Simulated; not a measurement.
# CsH: the cell at several levels of theory

Aim: relax CsH, h-MgO type with PBE, r2SCAN and PBEsol and see how far the functionals disagree on the cell. This is a trial cell built on a prototype, not taken from a measured structure, and it needn't be the compound's ground state.

Code: an electronic-structure code. PAW datasets, plane waves, zero pressure. Simulation only: spin-unpolarised, and no claim that this is the phase found in nature.

## (1) The structure to begin with

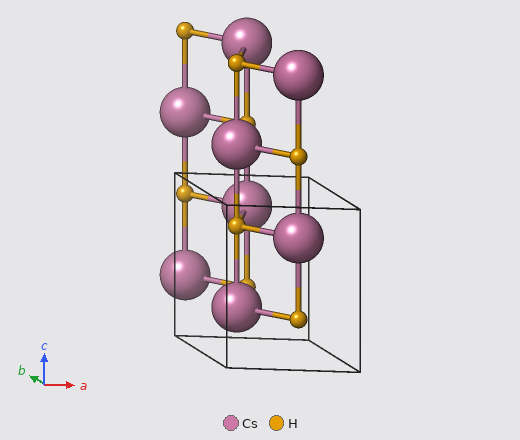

View slightly off an axis; caesium pink, hydrogen amber. 1×2×2 cells are drawn.

Coordinates:

```xyz
4
Lattice="4.5393 0.0000 0.0000 -2.2696 3.9311 0.0000 0.0000 0.0000 5.6738" Properties=species:S:1:pos:R:3 pbc="T T T"
Cs    0.0000    2.6207    1.4184
Cs    2.2696    1.3104    4.2553
H     2.2696    1.3104    1.4184
H     0.0000    2.6207    4.2553
```

## (2) Relaxing with PBE

File input.yaml:

```yaml
crystal:
  lattice:
    - [4.5392534651, 0.0, 0.0]
    - [-2.2696267326, 3.931108815, 0.0]
    - [0.0, 0.0, 5.6737653]
  atoms:
    - { symbol: Cs, position: [0.3333333333, 0.6666666667, 0.25] }
    - { symbol: Cs, position: [0.6666666667, 0.3333333333, 0.75] }
    - { symbol: H, position: [0.6666666667, 0.3333333333, 0.25] }
    - { symbol: H, position: [0.3333333333, 0.6666666667, 0.75] }
kpoints:
  mp_grid: { grid: [6, 6, 4] }
hamiltonian:
  xc: pbe
scf:
  occupations: { method: fermi_dirac, width: 0.02 }
relax:
  f_tol: 0.005
  cell: {}
```

The log of the run:

```text
Warning: RAYON_NUM_THREADS=2 ignored (pool sized by the plan → 2); use --threads N
Engine: dft, x86_64-unknown-linux-gnu
Pseudopotentials: kind: paw
Pseudopotential: Cs, paw, valence charge 9, recommended cutoff 420 eV (normal), Cs.paw
Pseudopotential: H, paw, valence charge 1, recommended cutoff 420 eV (normal), H.paw
Functional definition: PBE
  parameter kappa = 0.804
  parameter beta = 0.06672455060314922
  exchange = pbe_x(kappa = kappa, mu = beta*pi^2/3)
  correlation = pbe_c(beta = beta)
Crystal: 4 atoms, lattice volume = 101.244 Å³
Basis set: ecut = 420 eV, 1981 PW (Γ), exchange–correlation on 64×64×80 points (8 copies of the dense FFT grid, shifted against one another)
Bands: 14, of which v1, the nominal top of the filled ones, is band 10 counted from 1 (9 counted from 0)
Symmetry: 24 space group operations
Space group: P63/mmc (ITA 194), of the structure as read, at distance tolerance 4.7e-5 Å
k-points: 21 of 144
Non-local potential: Cs, projectors of the file, l = 0: 3, l = 1: 2, l = 2: 2, l = 3: 2
Non-local potential: H, projectors of the file, l = 0: 2, l = 1: 1
PAW form: soft (Blöchl's): semilocal exchange-correlation on the pseudo side does not see the compensation charge
PAW one-centre angular grid: Cs, 194 points (default); XC on 64 Gauss nodes
PAW one-centre angular grid: H, 110 points (default); XC on 64 Gauss nodes
Initial density: superposition of atomic densities (neutral atoms: chi_scale 0, normalization atom), corrected by the library's trained network
Initial wavefunctions: pseudopotential atomic-orbital guess
Functional: x = pbe(κ = 0.804, μ = 0.2195149727645171), c = pbe(β = 0.06672455060314922)
SCF iter   1: F=—  HF=-11372.916387 eV  |F-HF|=—  |Δ(HF+E_count)|=         —  Δρ=1.99e-3  dr2=6.63e-3  ethr=1.77e-3  ⟨swp⟩=7.1  Hψ=1848  notcnv=0
preconditioner: auto → Resta (q_TF=auto, 2.082 Å⁻¹)  ε∞=3.0  [insulator: Δε(μ)=2.596 eV  Ē_g=10.325 eV  σ=0.020 eV  W_gap=1.00  n_scr=20 (ndim 8)  ℏωp=14.8 eV  f_vac=0.063  D(μ)=0.00/eV (n_scr^D=0)  ε∞_Penn≈3.0]
SCF iter   2: F=—  HF=-11372.914516 eV  |F-HF|=—  |Δ(HF+E_count)|=   1.87e-3  Δρ=9.89e-4  dr2=1.80e-3  ethr=3.32e-5  ⟨swp⟩=2.5  Hψ=715  notcnv=0
SCF iter   3: F=—  HF=-11372.914451 eV  |F-HF|=—  |Δ(HF+E_count)|=   6.49e-5  Δρ=2.93e-4  dr2=9.00e-5  ethr=9.01e-6  ⟨swp⟩=2.2  Hψ=559  notcnv=0
SCF iter   4: F=—  HF=-11372.914465 eV  |F-HF|=—  |Δ(HF+E_count)|=   1.37e-5  Δρ=1.04e-4  dr2=1.67e-5  ethr=4.50e-7  ⟨swp⟩=2.6  Hψ=517  notcnv=0
SCF iter   5: F=—  HF=-11372.914487 eV  |F-HF|=—  |Δ(HF+E_count)|=   2.22e-5  Δρ=1.89e-5  dr2=1.06e-6  ethr=8.37e-8  ⟨swp⟩=2.0  Hψ=456  notcnv=0
SCF iter   6: F=-11372.914489 eV  HF=-11372.914489 eV  |F-HF|=6.09e-8  |Δ(HF+E_count)|=   2.04e-6  Δρ=4.12e-6  dr2=3.77e-8  ethr=5.00e-10  ⟨swp⟩=3.0  Hψ=1248  notcnv=0
SCF 1 converged in 6 iterations: F = -11372.914489 eV  dr2 = 3.77e-8
relax step   1: F+E_penalty+E_count = -11372.91448926 eV  Δ(F+E_penalty+E_count) = +0.000e0 eV  max|allowed force component| = 1.596e-16 eV/Å  Δτ_max = 0.0000 Å  P = +7.038 GPa  Ω = 101.244 Å³  (6 SCF iters, dr2 threshold 1.00e-7 eV, accepted)
Crystal: 4 atoms, lattice volume = 115.818 Å³
Basis set: ecut = 420 eV, 2257 PW (Γ), exchange–correlation on 64×64×80 points (8 copies of the dense FFT grid, shifted against one another)
Initial density: handed on by an earlier stage of this run
Initial wavefunctions: those handed on with the density
iter 1 solved again at ethr=5.95e-4 eV; its pass at ethr=3.10e-3 eV (dr2=1.19e-1 eV) is discarded
SCF iter   1: F=—  HF=-11373.447624 eV  |F-HF|=—  |Δ(HF+E_count)|=         —  Δρ=8.31e-3  dr2=1.20e-1  ethr=5.95e-4  ⟨swp⟩=1.0  Hψ=2247  notcnv=0
preconditioner: auto → Resta (q_TF=auto, 2.036 Å⁻¹)  ε∞=2.8  [insulator: Δε(μ)=2.511 eV  Ē_g=10.284 eV  σ=0.020 eV  W_gap=1.00  n_scr=20 (ndim 8)  ℏωp=13.8 eV  f_vac=0.122  D(μ)=0.00/eV (n_scr^D=0)  ε∞_Penn≈2.8]
SCF iter   2: F=—  HF=-11373.409073 eV  |F-HF|=—  |Δ(HF+E_count)|=   3.86e-2  Δρ=2.83e-3  dr2=1.84e-2  ethr=5.95e-4  ⟨swp⟩=2.0  Hψ=418  notcnv=0
SCF iter   3: F=—  HF=-11373.401309 eV  |F-HF|=—  |Δ(HF+E_count)|=   7.76e-3  Δρ=7.74e-4  dr2=5.54e-4  ethr=9.20e-5  ⟨swp⟩=2.1  Hψ=593  notcnv=0
SCF iter   4: F=—  HF=-11373.401693 eV  |F-HF|=—  |Δ(HF+E_count)|=   3.84e-4  Δρ=6.74e-5  dr2=1.01e-5  ethr=2.77e-6  ⟨swp⟩=2.6  Hψ=525  notcnv=0
SCF iter   5: F=—  HF=-11373.401724 eV  |F-HF|=—  |Δ(HF+E_count)|=   3.14e-5  Δρ=1.80e-5  dr2=7.58e-7  ethr=5.05e-8  ⟨swp⟩=2.0  Hψ=511  notcnv=0
SCF iter   6: F=-11373.401727 eV  HF=-11373.401727 eV  |F-HF|=2.93e-8  |Δ(HF+E_count)|=   2.85e-6  Δρ=3.42e-6  dr2=1.44e-8  ethr=2.00e-9  ⟨swp⟩=4.4  Hψ=1018  notcnv=0
SCF 2 converged in 6 iterations: F = -11373.401727 eV  dr2 = 1.44e-8
relax step   2: F+E_penalty+E_count = -11373.40172708 eV  Δ(F+E_penalty+E_count) = -4.872e-1 eV  max|allowed force component| = 2.776e-17 eV/Å  Δτ_max = 0.0000 Å  P = +3.906 GPa  Ω = 115.818 Å³  energy of the carried Pulay correction = -2.975e-3 eV  (6 SCF iters, dr2 threshold 4.00e-7 eV, accepted)
Crystal: 4 atoms, lattice volume = 131.625 Å³
Basis set: ecut = 420 eV, 2559 PW (Γ), exchange–correlation on 64×64×80 points (8 copies of the dense FFT grid, shifted against one another)
iter 1 solved again at ethr=5.25e-4 eV; its pass at ethr=3.10e-3 eV (dr2=1.05e-1 eV) is discarded
SCF iter   1: F=—  HF=-11373.710495 eV  |F-HF|=—  |Δ(HF+E_count)|=         —  Δρ=7.11e-3  dr2=1.07e-1  ethr=5.25e-4  ⟨swp⟩=1.0  Hψ=2280  notcnv=0
preconditioner: auto → Resta (q_TF=auto, 1.993 Å⁻¹)  ε∞=2.6  [insulator: Δε(μ)=2.676 eV  Ē_g=10.240 eV  σ=0.020 eV  W_gap=1.00  n_scr=20 (ndim 8)  ℏωp=12.9 eV  f_vac=0.152  D(μ)=0.00/eV (n_scr^D=0)  ε∞_Penn≈2.6  vacuum switching on, ρ_ref=7.6e-3 e/Å³]
SCF iter   2: F=—  HF=-11373.680056 eV  |F-HF|=—  |Δ(HF+E_count)|=   3.04e-2  Δρ=2.26e-3  dr2=1.51e-2  ethr=5.25e-4  ⟨swp⟩=2.0  Hψ=420  notcnv=0
SCF iter   3: F=—  HF=-11373.673992 eV  |F-HF|=—  |Δ(HF+E_count)|=   6.06e-3  Δρ=6.93e-4  dr2=5.27e-4  ethr=7.54e-5  ⟨swp⟩=2.0  Hψ=573  notcnv=0
SCF iter   4: F=—  HF=-11373.674374 eV  |F-HF|=—  |Δ(HF+E_count)|=   3.81e-4  Δρ=6.04e-5  dr2=8.91e-6  ethr=2.63e-6  ⟨swp⟩=2.8  Hψ=536  notcnv=0
SCF iter   5: F=—  HF=-11373.674386 eV  |F-HF|=—  |Δ(HF+E_count)|=   1.24e-5  Δρ=1.34e-5  dr2=3.44e-7  ethr=2.00e-9  ⟨swp⟩=5.6  Hψ=1201  notcnv=0
SCF iter   6: F=-11373.674387 eV  HF=-11373.674387 eV  |F-HF|=5.89e-9  |Δ(HF+E_count)|=   4.02e-7  Δρ=1.98e-6  dr2=5.56e-9  ethr=1.72e-9  ⟨swp⟩=3.0  Hψ=1087  notcnv=0
SCF 3 converged in 6 iterations: F = -11373.674387 eV  dr2 = 5.56e-9
relax step   3: F+E_penalty+E_count = -11373.67438661 eV  Δ(F+E_penalty+E_count) = -2.727e-1 eV  max|allowed force component| = 1.272e-16 eV/Å  Δτ_max = 0.0000 Å  P = +1.794 GPa  Ω = 131.625 Å³  energy of the carried Pulay correction = -5.783e-3 eV  (6 SCF iters, dr2 threshold 4.00e-7 eV, accepted)
[... 11 lines left out ...]
relax step   4: F+E_penalty+E_count = -11373.78339600 eV  Δ(F+E_penalty+E_count) = -1.090e-1 eV  max|allowed force component| = 2.664e-17 eV/Å  Δτ_max = 0.0000 Å  P = +0.370 GPa  Ω = 148.812 Å³  energy of the carried Pulay correction = -8.435e-3 eV  (6 SCF iters, dr2 threshold 4.00e-7 eV, accepted)
[... 10 lines left out ...]
relax step   5: F+E_penalty+E_count = -11373.79014757 eV  Δ(F+E_penalty+E_count) = -6.752e-3 eV  max|allowed force component| = 4.275e-17 eV/Å  Δτ_max = 0.0000 Å  P = +0.016 GPa  Ω = 154.757 Å³  energy of the carried Pulay correction = -9.260e-3 eV  (5 SCF iters, dr2 threshold 4.00e-7 eV, accepted)
[... 12 lines left out ...]
relax step   6: F+E_penalty+E_count = -11373.82367369 eV  Δ(F+E_penalty+E_count) = -3.353e-2 eV  max|allowed force component| = 3.701e-17 eV/Å  Δτ_max = 0.0000 Å  P = +0.183 GPa  Ω = 154.757 Å³  stress off target by 2.07e-1 GPa  SCF on the basis re-selected at this cell (its energy is not comparable with the rows above)  (7 SCF iters)
[... 11 lines left out ...]
relax step   7: F+E_penalty+E_count = -11373.82542929 eV  Δ(F+E_penalty+E_count) = -1.756e-3 eV  max|allowed force component| = 4.973e-17 eV/Å  Δτ_max = 0.0000 Å  P = +0.030 GPa  Ω = 157.949 Å³  energy of the carried Pulay correction = -4.698e-4 eV  (5 SCF iters, dr2 threshold 1.07e-7 eV, accepted)
[... 11 lines left out ...]
relax step   8: F+E_penalty+E_count = -11373.82539942 eV  Δ(F+E_penalty+E_count) = +2.987e-5 eV  max|allowed force component| = 1.000e-16 eV/Å  Δτ_max = 0.0000 Å  P = +0.000 GPa  Ω = 158.602 Å³  energy of the carried Pulay correction = -5.716e-4 eV  (7 SCF iters, accepted)
iter 1 solved again at ethr=1.07e-7 eV; its pass at ethr=3.10e-3 eV (dr2=2.14e-5 eV) is discarded
SCF iter   1: F=—  HF=-11373.825329 eV  |F-HF|=—  |Δ(HF+E_count)|=         —  Δρ=6.53e-5  dr2=2.61e-7  ethr=1.07e-7  ⟨swp⟩=3.0  Hψ=2866  notcnv=0
preconditioner: auto → Resta (q_TF=auto, 1.932 Å⁻¹)  ε∞=2.3  [insulator: Δε(μ)=2.967 eV  Ē_g=10.192 eV  σ=0.020 eV  W_gap=1.00  n_scr=20 (ndim 8)  ℏωp=11.8 eV  f_vac=0.162  D(μ)=0.00/eV (n_scr^D=0)  ε∞_Penn≈2.3]
SCF iter   2: F=—  HF=-11373.825798 eV  |F-HF|=—  |Δ(HF+E_count)|=   4.69e-4  Δρ=3.32e-5  dr2=7.36e-8  ethr=1.30e-9  ⟨swp⟩=2.5  Hψ=550  notcnv=0
SCF iter   3: F=—  HF=-11373.825971 eV  |F-HF|=—  |Δ(HF+E_count)|=   1.73e-4  Δρ=2.82e-6  dr2=4.29e-9  ethr=3.68e-10  ⟨swp⟩=2.2  Hψ=505  notcnv=0
SCF iter   4: F=—  HF=-11373.825972 eV  |F-HF|=—  |Δ(HF+E_count)|=   7.98e-7  Δρ=8.25e-7  dr2=3.66e-10  ethr=2.14e-11  ⟨swp⟩=2.0  Hψ=432  notcnv=0
SCF iter   5: F=—  HF=-11373.825972 eV  |F-HF|=—  |Δ(HF+E_count)|=   7.02e-8  Δρ=1.18e-7  dr2=4.10e-11  ethr=1.00e-12  ⟨swp⟩=3.0  Hψ=1261  notcnv=0
SCF iter   6: F=-11373.825972 eV  HF=-11373.825972 eV  |F-HF|=7.28e-12  |Δ(HF+E_count)|=  1.40e-10  Δρ=2.49e-8  dr2=3.09e-12  ethr=1.00e-12  ⟨swp⟩=4.0  Hψ=880  notcnv=0
SCF 9 converged in 6 iterations: F = -11373.825972 eV  dr2 = 3.09e-12
relax step   9: F+E_penalty+E_count = -11373.82597193 eV  Δ(F+E_penalty+E_count) = -5.725e-4 eV  max|allowed force component| = 1.000e-16 eV/Å  Δτ_max = 0.0000 Å  P = -0.000 GPa  Ω = 158.602 Å³  stress off target by 4.99e-3 GPa  SCF on the basis re-selected at this cell (its energy is not comparable with the rows above)  (6 SCF iters)
basis re-selected at this cell: Δ(F+E_penalty+E_count) = -5.725e-4 eV, ΔP = -0.001 GPa vs the last step (what re-selecting the basis moved, of the pressure what is left beyond the Pulay correction that the steps carried, after the strain that the cell walked since its last selection, with what the two solves' SCF thresholds leave and, on support functions, any second-order correction that the steps lacked; it is no measure of the basis error at this ecutwfc). This SCF's stress stands 4.99e-3 GPa from its target on what of the cell is left free (relax.cell.stress_tol is 5.00e-2 GPa) and its largest allowed force component is 1.00e-16 eV/Å (relax.f_tol is 5.00e-3 eV/Å): within both
SCF converged after 6 iterations
Free energy (F): -11373.825972 eV
Harris-Foulkes:  -11373.825972 eV  (|F-HF|=7.28e-12)
Internal energy: -11373.825972 eV  (E = F + TS)
E sigma→0 (E₀):  -11373.825972 eV
Fermi energy:    3.378207 eV
--- Per-component energies (eV) ---
  E_band       = -144.719082
  E_kinetic    = 310.400413
  E_local      = -656.045728  (includes V_loc(G=0)·N_el)
  E_nonlocal   = 62.814946
  E_hartree    = 228.343593
  E_xc         = -366.639841
  E_vxc        = -276.095666  (∫ρ·V_xc dr)
  E_paw        = -10134.242182  (= ΣΔE_a)
  E_vpaw       = -42.478064  (= ΣTr[D̂ρ^β])
  E_aug_tail   = -0.002160  (compensation charges beyond the density's cutoff)
  E_ewald      = -818.455012
  E_smearing   = -0.000000  (= −TS)
  E_closure    = 0.000000  (closes the sum)
  Σ components = -11373.825972   (vs F -11373.825972, Δ=0.00e0)
--- Forces (eV/Å), atoms counted from 1 ---
  atom   1  Cs    -0.00000000     0.00000000    -0.00000000
  atom   2  Cs     0.00000000    -0.00000000     0.00000000
  atom   3  H     -0.00000000    -0.00000000    -0.00000000
  atom   4  H      0.00000000     0.00000000     0.00000000
  max |Σ_I F_I| component: 9.18e-18 eV/Å
--- Stress (GPa, compression-positive) ---
        0.002270      -0.000000      -0.000000
       -0.000000       0.002270      -0.000000
       -0.000000      -0.000000      -0.004992
  P = ⅓ Tr σ = -0.0002 GPa (-0.002 kbar)
--- Relaxed structure (7 steps of the walk, 7 accepted, 2 SCFs on fresh bases) ---
  F+E_penalty+E_count = -11373.82597193 eV   max|allowed force component| = 1.000e-16 eV/Å   (the final SCF, on the basis selected at the relaxed cell)
  cell:  # Å, volume = 158.6024 Å³
    - [5.346705323967048, 3.400256585788635e-11, -1.2504798701402516e-34]
    - [-2.6733526620129706, 4.630382637087969, 6.294701981022572e-35]
    - [4.689050314171835e-34, 6.105534263244751e-37, 6.406289574774137]
  atoms:
    - { symbol: Cs, position: [0.3333333333333333, 0.6666666666666665, 0.24999999999999997] }
    - { symbol: Cs, position: [0.6666666666666667, 0.33333333333333326, 0.75] }
    - { symbol: H, position: [0.6666666666666667, 0.33333333333333326, 0.24999999999999997] }
    - { symbol: H, position: [0.3333333333333333, 0.6666666666666665, 0.75] }
```

It took 38 s on 2 threads of an x86-64 CPU, shared host; peak memory 0.44 GiB.

Ionic steps:

```csv
step,energy change (meV/atom),largest force (eV/Å),pressure (GPa),volume (Å³/atom)
1,0.0,0.0000,7.04,25.311
2,-121.8,0.0000,3.91,28.954
3,-190.0,0.0000,1.79,32.906
4,-217.2,0.0000,0.37,37.203
5,-218.9,0.0000,0.02,38.689
6,-227.3,0.0000,0.18,38.689
7,-227.7,0.0000,0.03,39.487
8,-227.7,0.0000,0.00,39.651
9,-227.9,0.0000,0.00,39.651
```

Steps 6, 9 solve the same cell on a plane-wave basis chosen anew, so the energy can jump there without a move.

The table lists every geometry solved, with passes on a fresh basis, whose energies don't compare exactly with the rows above.

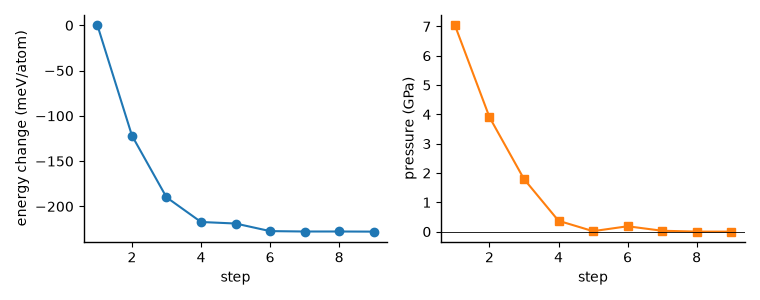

Energy (left) and pressure (right) by step.

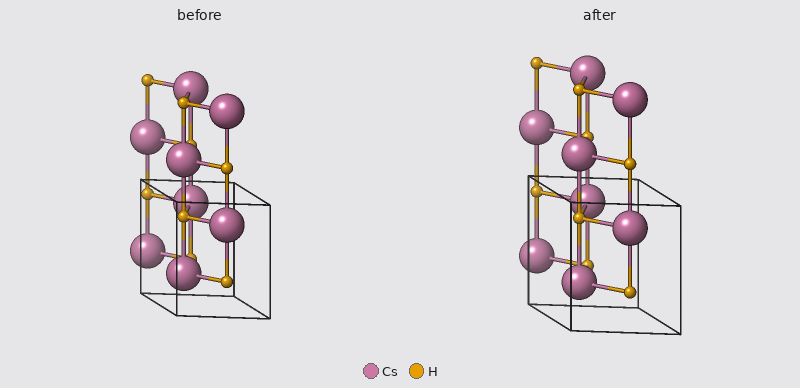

The cell before (left) and after (right), drawn at the same scale.

```
                         before     after    change
                a (Å)     4.539     5.347  +17.79 %
                c (Å)     5.674     6.406  +12.91 %
     volume (Å³/atom)    25.311    39.651  +56.65 %
shortest distance (Å)     2.621     3.087  +17.79 %
          space group  P6_3/mmc  P6_3/mmc      same
```

## (3) Relaxation with r2SCAN

The cell of step 2 is the starting point.

Changes to input.yaml since step 2:

```diff
@@ -2,5 +2,5 @@
   lattice:
-    - [4.5392534651, 0.0, 0.0]
-    - [-2.2696267326, 3.931108815, 0.0]
-    - [0.0, 0.0, 5.6737653]
+    - [5.346705324, 0.0, 0.0]
+    - [-2.673352662, 4.6303826371, 0.0]
+    - [0.0, 0.0, 6.4062895748]
   atoms:
@@ -13,3 +13,3 @@
 hamiltonian:
-  xc: pbe
+  xc: r2scan
 scf:
```

The log of the run (excerpt; [...] marks lines left out):

```text
Warning: RAYON_NUM_THREADS=2 ignored (pool sized by the plan → 2); use --threads N
[...]
[... 1 set-up line as earlier in the session ...]
Pseudopotential: Cs, paw, valence charge 9, recommended cutoff 500 eV (meta_gga), Cs.paw
Pseudopotential: H, paw, valence charge 1, recommended cutoff 500 eV (meta_gga), H.paw
Functional definition: r2SCAN
[...]
Crystal: 4 atoms, lattice volume = 158.602 Å³
Basis set: ecut = 500 eV, 4043 PW (Γ), exchange–correlation on 160×160×192 points (64 copies of the dense FFT grid, shifted against one another)
Bands: 14, of which v1, the nominal top of the filled ones, is band 10 counted from 1 (9 counted from 0)
[... 1 set-up line as earlier in the session ...]
Space group: P63/mmc (ITA 194), of the structure as read, at distance tolerance 5.4e-5 Å
k-points: 21 of 144
[...]
  atom   4  H      0.00000000     0.00000000    -0.00000000
[...]
--- Stress (GPa, compression-positive) ---
        0.006700      -0.000000       0.000000
       -0.000000       0.006700       0.000000
        0.000000       0.000000       0.000295
  P = ⅓ Tr σ = 0.0046 GPa (0.046 kbar)
--- Relaxed structure (3 steps of the walk, 3 accepted, 1 SCFs on fresh bases) ---
  F+E_penalty+E_count = -11404.61266498 eV   max|allowed force component| = 2.544e-17 eV/Å   (the final SCF, on the basis selected at the relaxed cell)
  cell:  # Å, volume = 156.8166 Å³
    - [5.339368866596424, 0.0, 9.80719414707785e-19]
    - [-2.669684433298212, 4.6240290786482285, -4.903597073538924e-19]
    - [1.1750736540626998e-18, 7.597824037491342e-35, 6.351575200646334]
  atoms:
    - { symbol: Cs, position: [0.33333333333333337, 0.6666666666666667, 0.25000000000000006] }
    - { symbol: Cs, position: [0.6666666666666666, 0.33333333333333337, 0.7500000000000001] }
    - { symbol: H, position: [0.6666666666666666, 0.33333333333333337, 0.25000000000000006] }
    - { symbol: H, position: [0.33333333333333337, 0.6666666666666667, 0.7500000000000001] }
```

It took 41 s on 2 threads of an x86-64 CPU, shared host; peak memory 0.77 GiB.

Ionic steps:

```csv
step,energy change (meV/atom),largest force (eV/Å),pressure (GPa),volume (Å³/atom)
1,0.0,0.0000,-0.08,39.651
2,-0.1,0.0000,-0.04,39.439
3,-0.2,0.0000,0.00,39.204
4,-0.2,0.0000,0.00,39.204
```

The table lists every geometry solved, with passes on a fresh basis, whose energies don't compare exactly with the rows above.

|  | before | after | change |
| --- | --- | --- | --- |
| a (Å) | 5.347 | 5.339 | -0.14 % |
| c (Å) | 6.406 | 6.352 | -0.85 % |
| volume (Å³/atom) | 39.651 | 39.204 | -1.13 % |
| shortest distance (Å) | 3.087 | 3.083 | -0.14 % |
| space group | P6_3/mmc | P6_3/mmc | same |

## (4) Relaxation with PBEsol

It starts from the cell of step 2.

Changes to input.yaml since step 3:

```diff
@@ -13,3 +13,3 @@
 hamiltonian:
-  xc: r2scan
+  xc: pbesol
 scf:
```

The log of the run (excerpt; [...] marks lines left out):

```text
Warning: RAYON_NUM_THREADS=2 ignored (pool sized by the plan → 2); use --threads N
[...]
[... 3 set-up lines as earlier in the session ...]
Functional definition: PBEsol
[...]
Crystal: 4 atoms, lattice volume = 158.602 Å³
Basis set: ecut = 420 eV, 3063 PW (Γ), exchange–correlation on 72×72×90 points (8 copies of the dense FFT grid, shifted against one another)
Bands: 14, of which v1, the nominal top of the filled ones, is band 10 counted from 1 (9 counted from 0)
[... 2 set-up lines as earlier in the session ...]
k-points: 21 of 144
[...]
SCF iter   1: F=—  HF=-11203.449550 eV  |F-HF|=—  |Δ(HF+E_count)|=         —  Δρ=3.66e-3  dr2=2.10e-2  ethr=1.77e-3  ⟨swp⟩=6.6  Hψ=1922  notcnv=0
[...]
  atom   4  H     -0.00000000    -0.00000000    -0.00000000
[...]
--- Stress (GPa, compression-positive) ---
        0.019256       0.000000       0.000000
        0.000000       0.019256       0.000000
        0.000000       0.000000       0.042165
  P = ⅓ Tr σ = 0.0269 GPa (0.269 kbar)
--- Relaxed structure (3 steps of the walk, 3 accepted, 1 SCFs on fresh bases) ---
  F+E_penalty+E_count = -11203.46767477 eV   max|allowed force component| = 5.819e-18 eV/Å   (the final SCF, on the basis selected at the relaxed cell)
  cell:  # Å, volume = 146.6883 Å³
    - [5.218769543605605, 0.0, 5.257880251290602e-18]
    - [-2.6093847718028025, 4.519587001258974, -2.628940125645301e-18]
    - [6.299861577991776e-18, 1.5195648074982684e-34, 6.2191143994805635]
  atoms:
    - { symbol: Cs, position: [0.3333333333333333, 0.6666666666666666, 0.25000000000000006] }
    - { symbol: Cs, position: [0.6666666666666666, 0.3333333333333333, 0.7500000000000003] }
    - { symbol: H, position: [0.6666666666666666, 0.3333333333333333, 0.25000000000000006] }
    - { symbol: H, position: [0.3333333333333333, 0.6666666666666666, 0.7500000000000003] }
```

Wall time 11 s (2 threads of an x86-64 CPU, shared host); peak memory 0.43 GiB.

The steps:

```csv
step,energy change (meV/atom),largest force (eV/Å),pressure (GPa),volume (Å³/atom)
1,0.0,0.0000,-0.52,39.651
2,-3.7,0.0000,-0.30,38.318
3,-5.3,0.0000,0.03,36.672
4,-5.0,0.0000,0.03,36.672
```

Step 4 solves the same cell on a plane-wave basis chosen anew, so the energy can jump there without a move.

The table lists every geometry solved, with passes on a fresh basis, whose energies don't compare exactly with the rows above.

|  | before | after | change |
| --- | --- | --- | --- |
| a (Å) | 5.347 | 5.219 | -2.39 % |
| c (Å) | 6.406 | 6.219 | -2.92 % |
| volume (Å³/atom) | 39.651 | 36.672 | -7.51 % |
| shortest distance (Å) | 3.087 | 3.013 | -2.39 % |
| space group | P6_3/mmc | P6_3/mmc | same |

## (5) All levels compared

```
 level  a (Å)  c (Å)  volume (Å³/atom)  space group  SCF geometries
   PBE  5.347  6.406            39.651     P6_3/mmc               9
r2SCAN  5.339  6.352            39.204     P6_3/mmc               4
PBEsol  5.219  6.219            36.672     P6_3/mmc               4
```

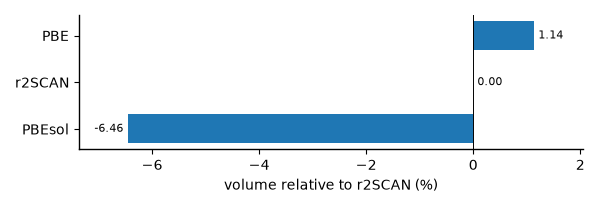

Relaxed volume of each level against r2SCAN.

**Reading.** The first relaxation changed the volume by +56.7 % from the start. PBEsol gives the smallest cell and PBE the largest; they differ by 8.1 % in volume, a mean of 2.6 % in length.
